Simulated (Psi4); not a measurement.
**Run report: C3H7N, single-point calculation**

The run: single-point calculation of C3H7N. Method and program: wB97M-V/6-31G*, RKS (Psi4 1.11).

The geometry comes from this level: PBE0-D4/def2-TZVP.

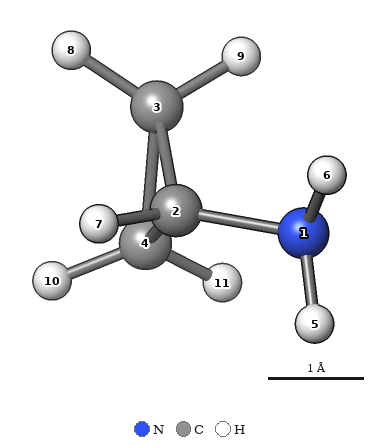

Figure 1. The input geometry (ball-and-stick view, seen at a tilt; atoms are numbered from 1 in the order of the input). Bond lengths as drawn: C–C 1.50 Å, C–H 1.08 to 1.09 Å, C–N 1.43 Å and H–N 1.01 Å.

## Input (calc.dat)
```
memory 2200 mb

molecule system {
  0 1
  N
  C 1 1.432445
  C 2 1.495339 1 116.88573
  C 2 1.49534 1 116.88517 3 68.41411
  H 1 1.012392 2 111.06645 3 -154.2781
  H 1 1.012396 5 107.71392 2 121.82929
  H 2 1.090401 1 118.34783 5 59.92836
  H 3 1.082696 2 118.39021 7 2.10652
  H 3 1.082533 8 115.36231 2 -144.45673
  H 4 1.082699 2 118.3906 7 -2.10638
  H 4 1.082533 10 115.36208 2 144.45678
  units angstrom
  symmetry c1
}

set {
  basis                6-31G*
  puream               true
  e_convergence        1e-09
  d_convergence        1e-08
  scf_type             pk
  dft_radial_points    99
  dft_spherical_points 590
}

e, wfn = energy("wb97m-v", return_wfn=True)
```

Run as:
```bash
psi4 -n 1 calc.dat calc.out
```

## What the program printed
```
Psi4 1.11 release

   => Loading Basis Set <=

    Name: 6-31G*
    Role: ORBITAL
    Keyword: BASIS

         ---------------------------------------------------------
                                   SCF
                              RKS Reference
                        1 Threads,   2098 MiB Core
         ---------------------------------------------------------

  ==> Geometry <==

    Molecular point group: c1
    Full point group: C1

    Geometry (in Angstrom), charge = 0, multiplicity = 1:

       Center              X                  Y                   Z               Mass
    ------------   -----------------  -----------------  -----------------  -----------------
         N           -0.295469377718     0.434651542853    -1.368554134501    14.003074004430
         C           -0.295469377718     0.434651542853     0.063890865499    12.000000000000
         C           -0.295469377718    -0.899056540748     0.740101980949    12.000000000000
         C            0.944708884181    -0.056016511343     0.740089397666    12.000000000000
         H            0.114545827339     1.285767528123    -1.732458892515     1.007825032230
         H           -1.237750353963     0.366591290389    -1.732449757803     1.007825032230
         H           -0.834957404264     1.228291572906     0.581638403120     1.007825032230
         H           -0.847577745747    -1.007225666632     1.665145989941     1.007825032230
         H           -0.303012292684    -1.765763086626     0.091533893656     1.007825032230
         H            1.248433901820     0.417580166771     1.665126923791     1.007825032230
         H            1.753392778623    -0.367872832079     0.091511190990     1.007825032230

  Running in c1 symmetry.

  Rotational constants: A =      0.55177  B =      0.22644  C =      0.19538 [cm^-1]
  Rotational constants: A =  16541.63524  B =   6788.37773  C =   5857.41301 [MHz]
  Nuclear repulsion =  125.756689201015021

  Charge       = 0
  Multiplicity = 1
  Electrons    = 32
  Nalpha       = 16
  Nbeta        = 16

  ==> Algorithm <==

  SCF Algorithm Type is PK.
  DIIS enabled.
  MOM disabled.
  Fractional occupation disabled.
  Guess Type is SAD.
  Energy threshold   = 1.00e-09
  Density threshold  = 1.00e-08
  Integral threshold = 1.00e-12

  ==> Primary Basis <==

  Basis Set: 6-31G*
    Blend: 6-31G*
    Number of shells: 38
    Number of basis functions: 70
    Number of Cartesian functions: 74
    Spherical Harmonics?: true
    Max angular momentum: 2

  ==> DFT Potential <==

   => LibXC <=

    Version 7.1.2

   => Composite Functional: WB97M-V <=

    wB97M-V Hyb-GGA Exchange-Correlation Functional

    Deriv               =              1
    GGA                 =           TRUE
    Meta                =           TRUE

    Exchange Hybrid     =           TRUE
    MP2 Hybrid          =          FALSE

   => Exchange-Correlation Functionals <=

    1.0000   wB97M-V exchange-correlation functional

   => Exact (HF) Exchange <=

    0.8500            HF,LR [omega = 0.3000]
    0.1500               HF

   => LibXC Density Thresholds  <==

    XC_HYB_MGGA_XC_WB97M_V:  1.00E-13

   => VV10 Non-Local Parameters <=

    VV10 B              =     6.0000E+00
    VV10 C              =     1.0000E-02

   => Molecular Quadrature <=

    Radial Scheme          =       TREUTLER
    Pruning Scheme         =           NONE
    Nuclear Scheme         =       TREUTLER

    Blocking Scheme        =         OCTREE
    BS radius alpha        =              1
    Pruning alpha          =              1
    Radial Points          =             99
    Spherical Points       =            590
    Total Points           =         600483
    Total Blocks           =           4296
    Max Points             =            256
    Max Functions          =             70
    Weights Tolerance      =       1.00E-15

  ==> Integral Setup <==

  Using in-core PK algorithm.
   Calculation information:
      Number of atoms:                  11
      Number of AO shells:              38
      Number of primitives:             88
      Number of atomic orbitals:        74
      Number of basis functions:        70

      Integral cutoff                 1.00e-12
      Number of threads:                 1

  Performing in-core PK
  Using 9266565 doubles for integral storage.
  We computed 271341 shell quartets total.
  Whereas there are 274911 unique shell quartets.

  Computing range-separated integrals for PK
  We computed 271341 wK shell quartets total.
  Whereas there are 274911 wK unique shell quartets.

  ==> DiskJK: Disk-Based J/K Matrices <==

    J tasked:                  Yes
    K tasked:                  Yes
    wK tasked:                 Yes
    Omega:               3.000E-01
    Memory [MiB]:              183
    Schwarz Cutoff:          1E-12

  Cached 33.3% of DFT collocation blocks in 0.900 [GiB].

  Minimum eigenvalue in the overlap matrix is 4.4520053213E-03.
  Reciprocal condition number of the overlap matrix is 8.0747890487E-04.
    Using symmetric orthogonalization.

  ==> Pre-Iterations <==

  SCF Guess: Superposition of Atomic Densities via on-the-fly atomic UHF (no occupation information).

   -------------------------
    Irrep   Nso     Nmo
   -------------------------
     A         70      70
   -------------------------
    Total      70      70
   -------------------------

  ==> Iterations <==

                        Total Energy        Delta E     RMS |[F,P]|

   @RKS iter SAD:  -172.73639873614692   -1.72736e+02   0.00000e+00
   @RKS iter   1:  -172.96752909180489   -2.31130e-01   8.43707e-03 DIIS/ADIIS
   @RKS iter   2:  -173.04244014794784   -7.49111e-02   6.80898e-03 DIIS/ADIIS
   @RKS iter   3:  -173.14542346829555   -1.02983e-01   4.22192e-04 DIIS/ADIIS
   @RKS iter   4:  -173.14585677189999   -4.33304e-04   2.33620e-04 DIIS/ADIIS
   @RKS iter   5:  -173.14598754556650   -1.30774e-04   4.05479e-05 DIIS
   @RKS iter   6:  -173.14599310764638   -5.56208e-06   6.60994e-06 DIIS
   @RKS iter   7:  -173.14599335403690   -2.46391e-07   1.96857e-06 DIIS
   @RKS iter   8:  -173.14599337925912   -2.52222e-08   8.39006e-07 DIIS
   @RKS iter   9:  -173.14599338301267   -3.75354e-09   2.84182e-07 DIIS
   @RKS iter  10:  -173.14599338352696   -5.14291e-10   4.19370e-08 DIIS
   @RKS iter  11:  -173.14599338354586   -1.89004e-11   8.06015e-09 DIIS
  Energy and wave function converged.

  ==> Post-Iterations <==

   Electrons on quadrature grid:
      Ntotal   =   31.9999977052 ; deviation = -2.295e-06

    Orbital Energies [Eh]
    ---------------------

    Doubly Occupied:

       1A    -14.488268     2A    -10.370355     3A    -10.336024
       4A    -10.335855     5A     -1.019184     6A     -0.928830
       7A     -0.705703     8A     -0.683490     9A     -0.608479
      10A     -0.575795    11A     -0.556270    12A     -0.485123
      13A     -0.450835    14A     -0.396508    15A     -0.372069
      16A     -0.328043

    Virtual:

      17A      0.178265    18A      0.208475    19A      0.218147
      20A      0.235233    21A      0.255460    22A      0.270410
      23A      0.271709    24A      0.327369    25A      0.355514
      26A      0.359604    27A      0.406993    28A      0.595552
      29A      0.660095    30A      0.665311    31A      0.695942
      32A      0.746189    33A      0.747339    34A      0.758309
      35A      0.794895    36A      0.847097    37A      0.849832
      38A      0.870423    39A      0.980544    40A      0.985247
      41A      0.986400    42A      1.020500    43A      1.039131
      44A      1.039530    45A      1.071934    46A      1.093858
      47A      1.246830    48A      1.392009    49A      1.421612
      50A      1.440975    51A      1.706585    52A      1.736326
      53A      1.874996    54A      1.935665    55A      1.954571
      56A      1.958526    57A      2.026930    58A      2.038964
      59A      2.231000    60A      2.276276    61A      2.326896
      62A      2.331072    63A      2.390719    64A      2.561765
      65A      2.563314    66A      2.594773    67A      2.678505
      68A      2.755324    69A      2.842633    70A      2.896982

    Final Occupation by Irrep:
              A
    DOCC [    16 ]
    NA   [    16 ]
    NB   [    16 ]

  @RKS Final Energy:  -173.14599338354586

   => Energetics <=

    Nuclear Repulsion Energy =            125.7566892010150212
    One-Electron Energy =                -481.3763733642510942
    Two-Electron Energy =                 200.2993238617181078
    DFT Exchange-Correlation Energy =     -17.9502264115671295
    Empirical Dispersion Energy =           0.0000000000000000
    VV10 Nonlocal Energy =                  0.1245933295392302
    Total Energy =                       -173.1459933835458571

Computation Completed

Properties will be evaluated at   0.000000,   0.000000,   0.000000 [a0]

Properties computed using the SCF density matrix

 Multipole Moments:

 ------------------------------------------------------------------------------------
     Multipole            Electronic (a.u.)      Nuclear  (a.u.)        Total (a.u.)
 ------------------------------------------------------------------------------------

 L = 1.  Multiply by 2.5417464519 to convert [e a0] to [Debye]
 Dipole X            :         -0.1960411           -0.0993810           -0.2954221
 Dipole Y            :          0.2883587            0.1462662            0.4346249
 Dipole Z            :         -0.5739274            0.5946255            0.0206981
 Magnitude           :                                                    0.5259291

 ------------------------------------------------------------------------------------

	total time  =        367 seconds =       6.12 minutes

    Psi4 run time: 0:06:06.63
```

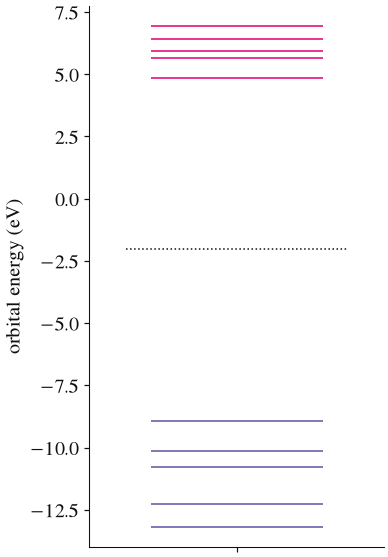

Figure 2. Orbital energies near the frontier; the dotted line parts filled from empty levels, and levels within 0.02 eV of each other stand side by side. Highest filled −8.93 eV, lowest empty 4.85 eV, 13.78 eV apart.

## Key numbers

| quantity | value |
| --- | --- |
| outcome | converged |
| total energy | −173.145993 hartree |
| basis functions | 70 |
| HOMO | −8.93 eV |
| LUMO | 4.85 eV |
| dipole moment | 1.34 D |
| hardware | 1 thread of AMD EPYC (Zen 3), 176 GiB of memory available, shared host |
| wall time | 6.2 min |
| peak memory | 1.3 GiB |
